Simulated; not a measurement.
**LiMo2 in the C11b ordering: lattice stability ahead of a resistivity run**

The plan: relax LiMo2 in the C11b ordering, check its phonons, and, if the lattice is stable, compute its Eliashberg function and ρ(T).

Program: an electronic-structure code. Level of theory: DFT PBE, scalar-relativistic, plane waves, PAW. Results are calculated unless marked as measured.

The structure was built from a prototype and need not be the compound's stable phase.

### 1. Set-up

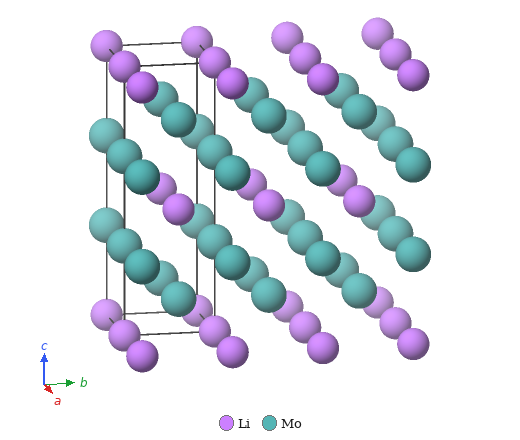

The starting structure, seen slightly off an axis (lithium purple, molybdenum teal). 2×3×1 cells are drawn. This picture shows the conventional cell, with its axes. Some periodic images of atoms are drawn too.

As a file:

```cif
data_structure
_symmetry_space_group_name_H-M 'P 1'
_symmetry_Int_Tables_number 1
_cell_length_a 3.2713
_cell_length_b 3.2713
_cell_length_c 5.4248
_cell_angle_alpha 72.452
_cell_angle_beta 72.452
_cell_angle_gamma 90.000
_cell_volume 52.51
loop_
_atom_site_label
_atom_site_type_symbol
_atom_site_fract_x
_atom_site_fract_y
_atom_site_fract_z
_atom_site_occupancy
Li1 Li 0.00000 0.00000 0.00000 1
Mo2 Mo 0.66667 0.66667 0.66667 1
Mo3 Mo 0.33333 0.33333 0.33333 1
```

### 2. Rough relaxation

Large forces or a large pressure at the start call for a first relaxation with loose thresholds.

Input file input.yaml:

```yaml
crystal:
  lattice:
    - [3.27128, 0.0, 0.0]
    - [0.0, 3.27128, 0.0]
    - [1.63564, 1.63564, 4.90692]
  atoms:
    - { symbol: Li, position: [0.0, 0.0, 0.0] }
    - { symbol: Mo, position: [0.66666667, 0.66666667, 0.66666667] }
    - { symbol: Mo, position: [0.33333333, 0.33333333, 0.33333333] }
kpoints:
  mp_grid: { grid: [6, 6, 6] }
hamiltonian:
  xc: pbe
scf:
  occupations: { method: gaussian, width: 0.1 }
output:
  forces: true
  stress: true
  eigenvalues: true
relax:
  adjacent_minimum: "off"
  f_tol: 0.05
  max_steps: 80
  cell: { stress_tol: 0.5 }
```

Launch:

```console
$ dft run input.yaml --threads 4 --pin off --max-ram 8192MiB --backend cpu --events-out ev --progress --plain --runs-dir out
```

Numbers of over 12 decimals in the logs are rounded to 6 here.

The program printed:

```text
The last accepted step is kept in <dir> (removed where the run ends without a failure and the disk answers)
Engine: dft, aarch64-unknown-linux-gnu
Pseudopotentials: kind: paw
Pseudopotential: Li, paw, valence charge 3, recommended cutoff 420 eV (normal), Li.paw
Pseudopotential: Mo, paw, valence charge 14, recommended cutoff 420 eV (normal), Mo.paw
Functional definition: PBE
  parameter kappa = 0.804
  parameter beta = 0.066725
  exchange = pbe_x(kappa = kappa, mu = beta*pi^2/3)
  correlation = pbe_c(beta = beta)
Crystal: 3 atoms, lattice volume = 52.510 Å³
Basis set: ecut = 420 eV, 997 PW (Γ), exchange–correlation on 48×48×80 points (8 copies of the dense FFT grid, shifted against one another)
Bands: 20, of which v1, the nominal top of the filled ones, is band 16 counted from 1 (15 counted from 0)
Symmetry: 16 space group operations
Space group: I4/mmm (ITA 139), of the structure as read, at distance tolerance 3.7e-5 Å
k-points: 30 of 216
Non-local potential: Li, projectors of the file, l = 0: 3, l = 1: 2, l = 2: 1
Non-local potential: Mo, projectors of the file, l = 0: 3, l = 1: 2, l = 2: 2, l = 3: 1
PAW form: soft (Blöchl's): semilocal exchange-correlation on the pseudo side does not see the compensation charge
PAW one-centre angular grid: Li, 110 points (default); XC on 64 Gauss nodes
PAW one-centre angular grid: Mo, 590 points (default); XC on 64 Gauss nodes
Initial density: superposition of atomic densities (neutral atoms: chi_scale 0, normalization atom), corrected by the library's trained network
Initial wavefunctions: pseudopotential atomic-orbital guess
Functional: x = pbe(κ = 0.804, μ = 0.219515), c = pbe(β = 0.066725)
SCF iter   1: F=—  HF=-10114.303421 eV  |F-HF|=—  |Δ(HF+E_count)|=         —  Δρ=1.03e-2  dr2=2.73e-2  ethr=1.77e-3  ⟨swp⟩=4.6  Hψ=2332  notcnv=0
preconditioner: auto → Kerker (q_TF=auto, 2.499 Å⁻¹)  [metal: Δε(μ)=0.004 eV  Ē_g=3.181 eV  σ=0.100 eV  W_gap=0.02  n_scr=10 (ndim 8)  ℏωp=18.5 eV  f_vac=0.000  D(μ)=8.58/eV (n_scr^D=148)]
SCF iter   2: F=—  HF=-10114.301593 eV  |F-HF|=—  |Δ(HF+E_count)|=   1.83e-3  Δρ=5.74e-3  dr2=8.58e-3  ethr=8.80e-5  ⟨swp⟩=1.6  Hψ=911  notcnv=0
SCF iter   3: F=—  HF=-10114.300616 eV  |F-HF|=—  |Δ(HF+E_count)|=   9.78e-4  Δρ=7.34e-4  dr2=3.21e-4  ethr=2.77e-5  ⟨swp⟩=2.4  Hψ=768  notcnv=0
SCF iter   4: F=—  HF=-10114.300606 eV  |F-HF|=—  |Δ(HF+E_count)|=   9.79e-6  Δρ=1.62e-4  dr2=1.35e-5  ethr=1.03e-6  ⟨swp⟩=1.8  Hψ=684  notcnv=0
SCF iter   5: F=—  HF=-10114.300609 eV  |F-HF|=—  |Δ(HF+E_count)|=   3.22e-6  Δρ=4.66e-5  dr2=1.61e-6  ethr=4.37e-8  ⟨swp⟩=2.6  Hψ=989  notcnv=0
SCF iter   6: F=-10114.300609 eV  HF=-10114.300609 eV  |F-HF|=2.11e-8  |Δ(HF+E_count)|=   1.97e-7  Δρ=1.24e-5  dr2=9.31e-8  ethr=3.23e-10  ⟨swp⟩=3.1  Hψ=2296  notcnv=0
the search or the solves at the SCF's close seem to have found levels that the self-consistency loop had missed (the run counts 1). By its estimate they hold under 1e-12 electrons; where the run keeps them, the occupations were computed again with them
SCF 1 converged in 6 iterations: F = -10114.300609 eV  dr2 = 9.31e-8
  greatest PAW one-centre occupation: 1.000 electrons in one spin orbital (limit 2), on the Li atom at site 0 (counted from 0), in its partial waves of l = 0
relax step   1: F+E_penalty+E_count = -10114.30060894 eV  Δ(F+E_penalty+E_count) = +0.000e0 eV  max|allowed force component| = 2.460e0 eV/Å  Δτ_max = 0.0000 Å  P = -18.880 GPa  Ω = 52.510 Å³  (6 SCF iters, dr2 threshold 1.00e-7 eV, accepted)
Crystal: 3 atoms, lattice volume = 47.883 Å³
Basis set: ecut = 420 eV, 955 PW (Γ), exchange–correlation on 48×48×80 points (8 copies of the dense FFT grid, shifted against one another)
Initial density: handed on by an earlier stage of this run
Initial wavefunctions: those handed on with the density
iter 1 solved again at ethr=4.17e-4 eV; its pass at ethr=3.10e-3 eV (dr2=1.29e-1 eV) is discarded
SCF iter   1: F=—  HF=-10115.215079 eV  |F-HF|=—  |Δ(HF+E_count)|=         —  Δρ=1.88e-2  dr2=1.28e-1  ethr=4.17e-4  ⟨swp⟩=1.0  Hψ=3230  notcnv=0
preconditioner: auto → Kerker (q_TF=auto, 2.538 Å⁻¹)  [metal: Δε(μ)=0.043 eV  Ē_g=3.976 eV  σ=0.100 eV  W_gap=0.24  n_scr=10 (ndim 8)  ℏωp=19.3 eV  f_vac=0.000  D(μ)=6.13/eV (n_scr^D=86)]
SCF iter   2: F=—  HF=-10115.206811 eV  |F-HF|=—  |Δ(HF+E_count)|=   8.27e-3  Δρ=1.11e-2  dr2=5.28e-2  ethr=4.12e-4  ⟨swp⟩=1.0  Hψ=600  notcnv=0
SCF iter   3: F=—  HF=-10115.200882 eV  |F-HF|=—  |Δ(HF+E_count)|=   5.93e-3  Δρ=1.39e-3  dr2=1.57e-3  ethr=1.70e-4  ⟨swp⟩=1.8  Hψ=655  notcnv=0
SCF iter   4: F=—  HF=-10115.200727 eV  |F-HF|=—  |Δ(HF+E_count)|=   1.55e-4  Δρ=3.73e-4  dr2=6.39e-5  ethr=5.07e-6  ⟨swp⟩=2.0  Hψ=778  notcnv=0
SCF iter   5: F=—  HF=-10115.200736 eV  |F-HF|=—  |Δ(HF+E_count)|=   9.54e-6  Δρ=8.31e-5  dr2=4.26e-6  ethr=2.06e-7  ⟨swp⟩=2.0  Hψ=869  notcnv=0
SCF iter   6: F=-10115.200735 eV  HF=-10115.200735 eV  |F-HF|=9.67e-9  |Δ(HF+E_count)|=   6.58e-7  Δρ=1.54e-5  dr2=1.08e-7  ethr=9.68e-10  ⟨swp⟩=3.1  Hψ=2651  notcnv=0
SCF 2 converged in 6 iterations: F = -10115.200735 eV  dr2 = 1.08e-7
relax step   2: F+E_penalty+E_count = -10115.20073546 eV  Δ(F+E_penalty+E_count) = -9.001e-1 eV  max|allowed force component| = 4.989e-1 eV/Å  Δτ_max = 0.1518 Å  P = -2.538 GPa  Ω = 47.883 Å³  energy of the carried Pulay correction = +7.015e-4 eV  (6 SCF iters, dr2 threshold 3.00e-7 eV, accepted)
Crystal: 3 atoms, lattice volume = 47.614 Å³
iter 1 solved again at ethr=6.32e-5 eV; its pass at ethr=3.10e-3 eV (dr2=1.96e-2 eV) is discarded
SCF iter   1: F=—  HF=-10115.267733 eV  |F-HF|=—  |Δ(HF+E_count)|=         —  Δρ=9.39e-3  dr2=1.94e-2  ethr=6.32e-5  ⟨swp⟩=1.3  Hψ=3528  notcnv=0
preconditioner: auto → Kerker (q_TF=auto, 2.540 Å⁻¹)  [metal: Δε(μ)=0.035 eV  Ē_g=4.050 eV  σ=0.100 eV  W_gap=0.19  n_scr=10 (ndim 8)  ℏωp=19.4 eV  f_vac=0.000  D(μ)=4.52/eV (n_scr^D=60)]
SCF iter   2: F=—  HF=-10115.265979 eV  |F-HF|=—  |Δ(HF+E_count)|=   1.75e-3  Δρ=5.38e-3  dr2=6.83e-3  ethr=6.27e-5  ⟨swp⟩=1.0  Hψ=600  notcnv=0
SCF iter   3: F=—  HF=-10115.265202 eV  |F-HF|=—  |Δ(HF+E_count)|=   7.77e-4  Δρ=4.67e-4  dr2=1.03e-4  ethr=2.20e-5  ⟨swp⟩=2.6  Hψ=823  notcnv=0
SCF iter   4: F=—  HF=-10115.265213 eV  |F-HF|=—  |Δ(HF+E_count)|=   1.10e-5  Δρ=1.11e-4  dr2=1.04e-5  ethr=3.33e-7  ⟨swp⟩=2.2  Hψ=877  notcnv=0
SCF iter   5: F=—  HF=-10115.265212 eV  |F-HF|=—  |Δ(HF+E_count)|=   1.07e-6  Δρ=2.80e-5  dr2=5.04e-7  ethr=3.34e-8  ⟨swp⟩=2.1  Hψ=759  notcnv=0
SCF iter   6: F=-10115.265212 eV  HF=-10115.265212 eV  |F-HF|=5.02e-9  |Δ(HF+E_count)|=   7.18e-8  Δρ=7.27e-6  dr2=2.76e-8  ethr=9.68e-10  ⟨swp⟩=5.0  Hψ=2556  notcnv=0
SCF 3 converged in 6 iterations: F = -10115.265212 eV  dr2 = 2.76e-8
relax step   3: F+E_penalty+E_count = -10115.26521175 eV  Δ(F+E_penalty+E_count) = -6.448e-2 eV  max|allowed force component| = 4.205e-1 eV/Å  Δτ_max = 0.0368 Å  P = -1.338 GPa  Ω = 47.614 Å³  energy of the carried Pulay correction = +7.441e-4 eV  (6 SCF iters, dr2 threshold 3.00e-7 eV, accepted)
[...]
relax step   4: F+E_penalty+E_count = -10115.33778546 eV  Δ(F+E_penalty+E_count) = -7.257e-2 eV  max|allowed force component| = 6.700e-1 eV/Å  Δτ_max = 0.0473 Å  P = -0.631 GPa  Ω = 45.914 Å³  energy of the carried Pulay correction = +1.020e-3 eV  (6 SCF iters, dr2 threshold 3.00e-7 eV, accepted)
[...]
relax step   5: F+E_penalty+E_count = -10115.40010283 eV  Δ(F+E_penalty+E_count) = -6.232e-2 eV  max|allowed force component| = 5.645e-1 eV/Å  Δτ_max = 0.0558 Å  P = +0.658 GPa  Ω = 44.292 Å³  energy of the carried Pulay correction = +1.292e-3 eV  (6 SCF iters, dr2 threshold 3.00e-7 eV, accepted)
[...]
relax step   6: F+E_penalty+E_count = -10115.43394665 eV  Δ(F+E_penalty+E_count) = -3.384e-2 eV  max|allowed force component| = 5.172e-3 eV/Å  Δτ_max = 0.0722 Å  P = +1.174 GPa  Ω = 43.346 Å³  energy of the carried Pulay correction = +1.455e-3 eV  (6 SCF iters, dr2 threshold 3.00e-7 eV, accepted)
[...]
relax step   7: F+E_penalty+E_count = -10115.43410100 eV  Δ(F+E_penalty+E_count) = -1.544e-4 eV  max|allowed force component| = 1.929e-3 eV/Å  Δτ_max = 0.0081 Å  P = -0.686 GPa  Ω = 43.923 Å³  energy of the carried Pulay correction = +1.355e-3 eV  (6 SCF iters, dr2 threshold 3.00e-7 eV, accepted)
[...]
relax step   8: F+E_penalty+E_count = -10115.43516221 eV  Δ(F+E_penalty+E_count) = -1.061e-3 eV  max|allowed force component| = 2.348e-3 eV/Å  Δτ_max = 0.0047 Å  P = -0.004 GPa  Ω = 43.689 Å³  energy of the carried Pulay correction = +1.396e-3 eV  (6 SCF iters, dr2 threshold 3.00e-7 eV, accepted)
Basis set: ecut = 420 eV, 865 PW (Γ), exchange–correlation on 48×48×64 points (8 copies of the dense FFT grid, shifted against one another)
Initial wavefunctions: pseudopotential atomic-orbital guess (no wavefunctions were taken with the density)
iter 1 solved again at ethr=6.41e-8 eV; its pass at ethr=3.10e-3 eV (dr2=1.99e-5 eV) is discarded
SCF iter   1: F=—  HF=-10115.434279 eV  |F-HF|=—  |Δ(HF+E_count)|=         —  Δρ=2.60e-4  dr2=3.26e-6  ethr=6.41e-8  ⟨swp⟩=3.0  Hψ=4016  notcnv=0
preconditioner: auto → Kerker (q_TF=auto, 2.577 Å⁻¹)  [metal: Δε(μ)=0.073 eV  Ē_g=4.133 eV  σ=0.100 eV  W_gap=0.38  n_scr=10 (ndim 8)  ℏωp=20.3 eV  f_vac=0.000  D(μ)=2.56/eV (n_scr^D=32)]
SCF iter   2: F=—  HF=-10115.434279 eV  |F-HF|=—  |Δ(HF+E_count)|=   2.97e-7  Δρ=1.36e-4  dr2=8.62e-7  ethr=1.05e-8  ⟨swp⟩=1.0  Hψ=616  notcnv=0
SCF iter   3: F=—  HF=-10115.434282 eV  |F-HF|=—  |Δ(HF+E_count)|=   3.05e-6  Δρ=6.39e-6  dr2=4.53e-9  ethr=2.78e-9  ⟨swp⟩=2.0  Hψ=1061  notcnv=0
iter 4 did not close the SCF: its close was put off for the readings that it lacked (scf_convergence_deferred on its scf_iter line)
SCF iter   4: F=-10115.434282 eV  HF=-10115.434282 eV  |F-HF|=1.09e-11  |Δ(HF+E_count)|=   3.89e-9  Δρ=6.99e-7  dr2=1.20e-10  ethr=1.46e-11  ⟨swp⟩=2.1  Hψ=826  notcnv=0
iter 5 did not close the SCF: its close was put off for the readings that it lacked (scf_convergence_deferred on its scf_iter line)
SCF iter   5: F=-10115.434282 eV  HF=-10115.434282 eV  |F-HF|=3.64e-12  |Δ(HF+E_count)|=  1.64e-11  Δρ=1.09e-7  dr2=3.79e-12  ethr=1.00e-12  ⟨swp⟩=1.3  Hψ=651  notcnv=0
SCF iter   6: F=-10115.434282 eV  HF=-10115.434282 eV  |F-HF|=0.00e0  |Δ(HF+E_count)|=  1.82e-12  Δρ=1.93e-8  dr2=1.29e-13  ethr=1.00e-12  ⟨swp⟩=1.0  Hψ=1320  notcnv=0
SCF 9 converged in 6 iterations: F = -10115.434282 eV  dr2 = 1.29e-13
relax step   9: F+E_penalty+E_count = -10115.43428214 eV  Δ(F+E_penalty+E_count) = +8.801e-4 eV  max|allowed force component| = 2.142e-3 eV/Å  Δτ_max = 0.0000 Å  P = -0.007 GPa  Ω = 43.689 Å³  stress off target by 7.27e-2 GPa  SCF on the basis re-selected at this cell (its energy is not comparable with the rows above)  (6 SCF iters)
basis re-selected at this cell: Δ(F+E_penalty+E_count) = +8.801e-4 eV, ΔP = -0.003 GPa vs the last step (what re-selecting the basis moved, of the pressure what is left beyond the Pulay correction that the steps carried, after the strain that the cell walked since its last selection, with what the two solves' SCF thresholds leave and, on support functions, any second-order correction that the steps lacked; it is no measure of the basis error at this ecutwfc). The dense FFT grid was sized anew with the basis: this SCF ran on 24×24×32 points, the steps before it on 24×24×40, so part of this shift can come from that change (see relax.cell in the input reference). [rest of the remark cut]
SCF converged after 6 iterations
Free energy (F): -10115.434282 eV
Harris-Foulkes:  -10115.434282 eV  (|F-HF|=0.00e0)
Internal energy: -10115.421503 eV  (E = F + TS)
E sigma→0 (E₀):  -10115.427893 eV
Entropy (-TS):   -0.012779 eV (-4.260 meV/atom)
Fermi energy:    15.413616 eV
--- Per-component energies (eV) ---
  E_band       = -297.116406
  E_kinetic    = 904.680909
  E_local      = -2120.622727  (includes V_loc(G=0)·N_el)
  E_nonlocal   = 255.252025
  E_hartree    = 717.864028
  E_xc         = -376.818688
  E_vxc        = -470.637336  (∫ρ·V_xc dr)
  E_paw        = -6424.309353  (= ΣΔE_a)
  E_vpaw       = -301.517465  (= ΣTr[D̂ρ^β])
  E_aug_tail   = 0.000133  (compensation charges beyond the density's cutoff)
  E_ewald      = -3071.467831
  E_smearing   = -0.012779  (= −TS)
  E_closure    = -0.000000  (closes the sum)
  Σ components = -10115.434282   (vs F -10115.434282, Δ=0.00e0)
--- Forces (eV/Å), atoms counted from 1 ---
  atom   1  Li     0.00000000    -0.00000000     0.00000000
  atom   2  Mo    -0.00000000     0.00000000    -0.00214243
  atom   3  Mo     0.00000000     0.00000000     0.00214243
  max |Σ_I F_I| component: 3.94e-31 eV/Å
--- Stress (GPa, compression-positive) ---
        0.025797      -0.000000       0.000000
       -0.000000       0.025797       0.000000
        0.000000       0.000000      -0.072658
  P = ⅓ Tr σ = -0.0070 GPa (-0.070 kbar)
--- Band table (eV; the first three rows and the last of 30) ---
  k-point 0: bands = [... 12 lower, 14.4955, 14.6138, 15.2442, 15.2442, 15.6211, 15.8865, 15.8865, 18.9047]
  k-point 1: bands = [... 12 lower, 14.5443, 14.6137, 14.9411, 14.9411, 15.9006, 16.3733, 16.3733, 18.8009]
  k-point 2: bands = [... 12 lower, 14.2058, 14.6220, 14.6220, 14.6480, 16.4466, 17.1890, 17.1890, 18.5898]
  k-point 29: bands = [... 12 lower, 12.9299, 14.4788, 15.1489, 15.3938, 17.6092, 17.8052, 17.9153, 18.1709]
--- Relaxed structure (8 steps of the walk, 8 accepted, 1 SCFs on fresh bases) ---
  F+E_penalty+E_count = -10115.43428214 eV   max|allowed force component| = 2.142e-3 eV/Å   (the final SCF, on the basis selected at the relaxed cell)
  cell:  # Å, volume = 43.6895 Å³
    - [3.310174, 0, 0.0]
    - [0, 3.310174, 0.0]
    - [1.655087, 1.655087, 3.987266]
  atoms:
    - { symbol: Li, position: [0, 0, 0.0] }
    - { symbol: Mo, position: [0.668366, 0.668366, 0.663267] }
    - { symbol: Mo, position: [0.331634, 0.331634, 0.336733] }
```

It took 4.8 s on 4 threads of Arm Neoverse V2, shared host; peak memory 0.34 GiB.

Relaxation path:

```
step  energy less that of the first step (eV)  largest force component (eV/Å)  pressure (GPa)  volume (Å³)
   1                                   0.0000                          2.4599          -18.88        52.51
   2                                  -0.9001                          0.4989           -2.54        47.88
   3                                  -0.9646                          0.4205           -1.34        47.61
   4                                  -1.0372                          0.6700           -0.63        45.91
   5                                  -1.0995                          0.5645            0.66        44.29
   6                                  -1.1333                          0.0052            1.17        43.35
   7                                  -1.1335                          0.0019           -0.69        43.92
   8                                  -1.1346                          0.0023            0.00        43.69
  9*                                  -1.1337                          0.0021           -0.01        43.69
```

Relaxation steps marked * repeat the geometry before them on a plane-wave basis chosen anew for their cell, so energy and pressure can jump there.

The run keeps the 16 symmetry operations that it works with, so distortions that break them were not tested.

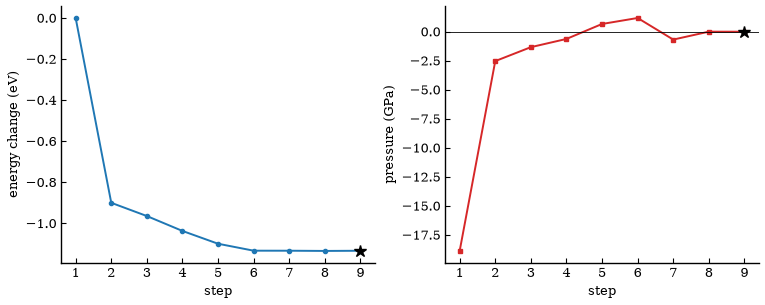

Energy and pressure along the relaxation. Stars mark steps on a basis chosen anew.

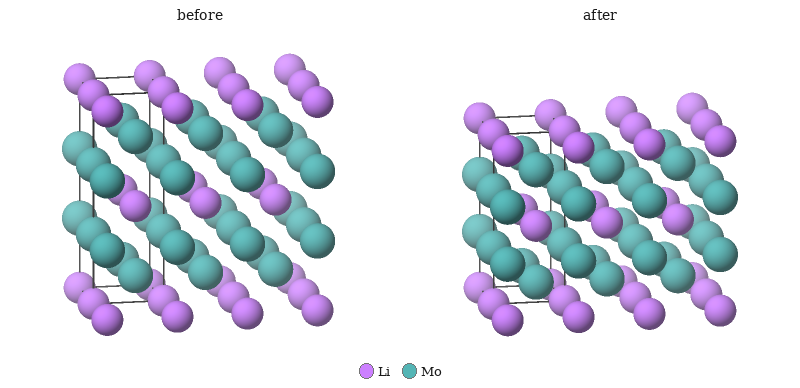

Before and after, at one scale.

```
     cell as run  before  after   change
           a (Å)   3.271  3.310   +1.2 %
           b (Å)   3.271  3.310   +1.2 %
           c (Å)   5.425  4.624  -14.8 %
           α (°)   72.45  69.02   -4.7 %
           β (°)   72.45  69.02   -4.7 %
volume (Å³/atom)   17.50  14.56  -16.8 %
```

The atoms that moved most (Å, as changes of fractional coordinates times the final cell):

```
atom     dx     dy      dz  length
 Mo2  0.000  0.000  -0.014   0.014
 Mo3  0.000  0.000   0.014   0.014
```

Final coordinates:

```xyz
3
Lattice="3.3102 0.0000 0.0000 0.0000 3.3102 0.0000 1.6551 1.6551 3.9873" Properties=species:S:1:pos:R:3 pbc="T T T"
Li    0.0000    0.0000    0.0000
Mo    3.3102    3.3102    2.6446
Mo    1.6551    1.6551    1.3426
```

This step gave:

```yaml
pressure: -0.007022 GPa
volume_per_atom: 14.56 Å³
metallic_on_mesh: yes
gap_on_the_k_mesh: 0 eV
```

The largest force is now 0.0021 eV/Å and the largest stress component 0.073 GPa.

### 3. Relaxation

Lattice constant and positions set the bands and the force constants, so the cell is relaxed first.

input.yaml, the sections that differ from step 2:

```yaml
crystal:
  lattice:
    - [3.3101735502, 0.0, 0.0]
    - [0.0, 3.3101735502, 0.0]
    - [1.6550867751, 1.6550867751, 3.9872656823]
  atoms:
    - { symbol: Li, position: [0.0, 0.0, 0.0] }
    - { symbol: Mo, position: [0.6683664371, 0.6683664371, 0.6632671259] }
    - { symbol: Mo, position: [0.3316335629, 0.3316335629, 0.3367328741] }
kpoints:
  mp_grid: { grid: [10, 10, 10] }
relax:
  adjacent_minimum: "off"
  f_tol: 0.005
  max_steps: 80
  cell: { stress_tol: 0.05 }
# hamiltonian, scf, output: as in step 2
```

The program printed:

```text
[the first part of the log is left out]
  E_vxc        = -470.548160  (∫ρ·V_xc dr)
  E_paw        = -6424.276788  (= ΣΔE_a)
  E_vpaw       = -301.461030  (= ΣTr[D̂ρ^β])
  E_aug_tail   = 0.000145  (compensation charges beyond the density's cutoff)
  E_ewald      = -3064.202120
  E_smearing   = -0.019860  (= −TS)
  E_closure    = -0.000000  (closes the sum)
  Σ components = -10115.433386   (vs F -10115.433386, Δ=0.00e0)
--- Forces (eV/Å), atoms counted from 1 ---
  atom   1  Li    -0.00000000    -0.00000000     0.00000000
[...]
0.000000       0.000826       0.000000
        0.000000       0.000000      -0.000951
  P = ⅓ Tr σ = 0.0002 GPa (0.002 kbar)
--- Band table (eV; the first three rows and the last of 102) ---
[...]
--- Relaxed structure (6 steps of the walk, 5 accepted, 1 SCFs on fresh bases) ---
[...]
cell:  # Å, volume = 43.8522 Å³
    - [3.302482, 0, 0.0]
    - [0, 3.302482, 0.0]
    - [1.651241, 1.651241, 4.020784]
  atoms:
    - { symbol: Li, position: [0, 0, 0] }
    - { symbol: Mo, position: [0.669492, 0.669492, 0.661015] }
    - { symbol: Mo, position: [0.330508, 0.330508, 0.338985] }
```

Wall time 8.2 s (4 threads); peak memory 0.38 GiB.

The steps of the relaxation:

```
step  energy less that of the first step (eV)  largest force component (eV/Å)  pressure (GPa)  volume (Å³)
   1                                   0.0000                          0.0610            0.21        43.69
   2                                  -0.0011                          0.0467           -0.04        43.80
   3                                  -0.0011                          0.0690            0.64        43.72
   4                                  -0.0014                          0.0102           -0.03        43.84
   5                                  -0.0015                          0.0003            0.05        43.84
   6                                  -0.0015                          0.0001            0.00        43.85
   7                                  -0.0016                          0.0001            0.00        43.85
```

The log counts 1 steps on a newly chosen plane-wave basis, not all of them marked here; energy and pressure can jump at such steps. Relaxation step 3 was tried and not accepted.

```csv
"conventional cell, symmetrised",before,after,change
a (Å),3.310,3.302,-0.2 %
b (Å),3.310,3.302,-0.2 %
c (Å),7.975,8.042,+0.8 %
volume (Å³/atom),14.56,14.62,+0.4 %
```

Final coordinates:

```xyz
3
Lattice="3.3025 0.0000 0.0000 0.0000 3.3025 0.0000 1.6512 1.6512 4.0208" Properties=species:S:1:pos:R:3 pbc="T T T"
Li    0.0000    0.0000    0.0000
Mo    3.3025    3.3025    2.6578
Mo    1.6512    1.6512    1.3630
```

Numbers from this step:

```
pressure        : 2.34e-4 GPa
volume per atom : 14.62 Å³
```

The largest force is now 8.1e-5 eV/Å and the largest stress component 9.5e-4 GPa.

(Continued in part 2 of 3.)

[Logs are printed without paths, hosts, clocks, repeated set-up lines and the standing remarks that a program may print on its own settings, such as how far it seeks lower states.]

[Hosts, paths, dates, database ids (printed as entryN), source tags and the programs' standing remarks are cut or masked in the printed files.]
